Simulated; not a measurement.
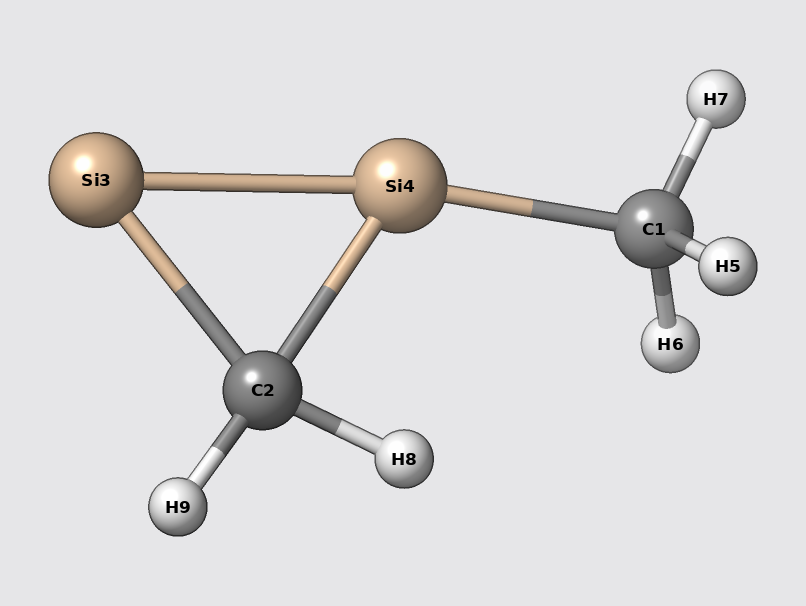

The atoms are numbered. Charge +1, singlet. The geometry was computed by an optimisation with PBE0-D4/def2-TZVP. No frequency run is at hand to confirm it as a minimum.

List the bonds and their lengths.

```tsv
bond	length (Å)
C1–Si4	1.847
C1–H5	1.094
C1–H6	1.094
C1–H7	1.092
C2–Si3	1.896
C2–Si4	1.867
C2–H8	1.112
C2–H9	1.092
Si3–Si4	2.196
```

Run time: the PBE0-D4/def2-TZVP run behind this (9 atoms in its input) needed 30 s of wall time on 2 threads of Intel Xeon 6975P-C. The host was shared, and the program was a development build.
